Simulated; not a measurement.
# Lu/WTe₂/Lu, plane by plane

A film of WTe₂ between Lu on both sides, with empty space beyond the electrodes. The atoms were relaxed with PBE with D3(BJ) dispersion.

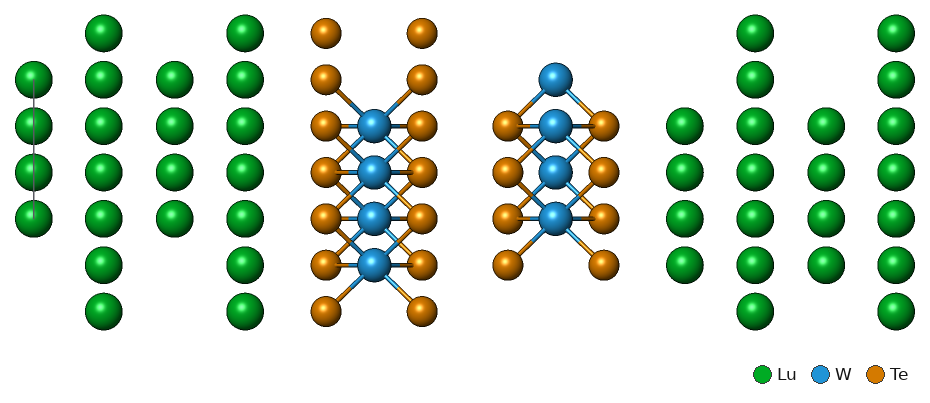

Left to right the picture shows four planes of Lu, six planes that each hold W or Te, and four planes of Lu. From its first to its last plane the WTe₂ film measures 10.55 Å. On both sides the electrode's nearest plane stands 3.07 Å away.

| plane | atoms | distance to the next (Å) |
| --- | --- | --- |
| 1 | 1 Lu | 2.65 |
| 2 | 1 Lu | 2.69 |
| 3 | 1 Lu | 2.67 |
| 4 | 1 Lu | 3.07 |
| 5 | 1 Te | 1.83 |
| 6 | 1 W | 1.82 |
| 7 | 1 Te | 3.25 |
| 8 | 1 Te | 1.81 |
| 9 | 1 W | 1.83 |
| 10 | 1 Te | 3.07 |
| 11 | 1 Lu | 2.67 |
| 12 | 1 Lu | 2.69 |
| 13 | 1 Lu | 2.65 |
| 14 | 1 Lu |  |

Run time: 2.2 min on 4 threads of Arm Neoverse V2, shared host (relaxation of atoms, PBE+D3(BJ), Lu4Te2W, 14 atoms, k-mesh 8×8×1, cutoff 420 eV).
